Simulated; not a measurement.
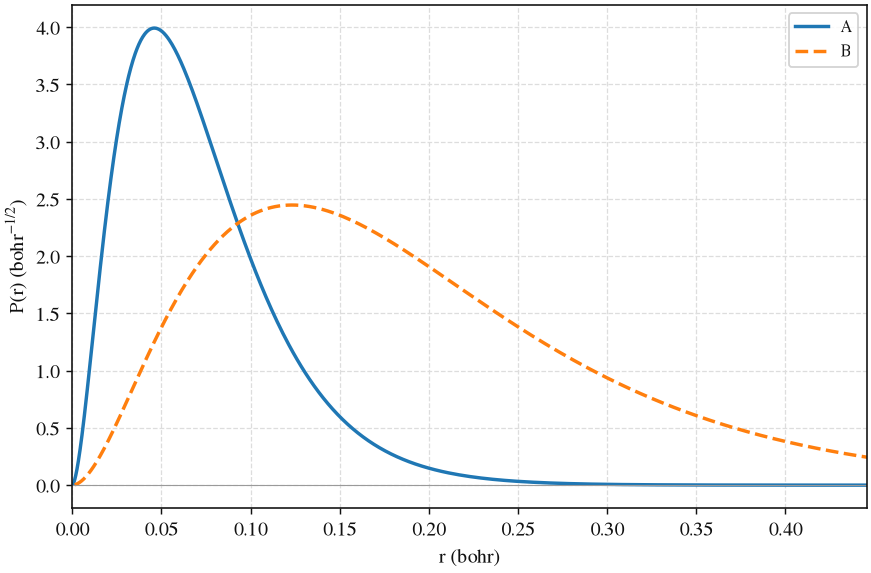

Two nuclei with the same 20 electrons, [Ar] 4s2, were computed: Kr¹⁶⁺; Po⁶⁴⁺. Theory: scalar-relativistic Kohn-Sham, PBE, spin-polarised, spherical densities, finite nucleus (computed with the in-house radial solver).

The plot shows P(r) = r R(r) of the 2p up orbital in both runs (large components where relativistic).

Which curve belongs to which run?

Answer. A is Po⁶⁴⁺ (⟨r⟩ = 0.0591 bohr, eigenvalue −19.37 keV); B is Kr¹⁶⁺ (⟨r⟩ = 0.159 bohr, eigenvalue −2267 eV). The larger nuclear charge pulls the orbital in.

Time and hardware: of two timed runs behind this, the shorter took 0.13 s of wall time and the longer 0.14 s, on one thread (processor not recorded).
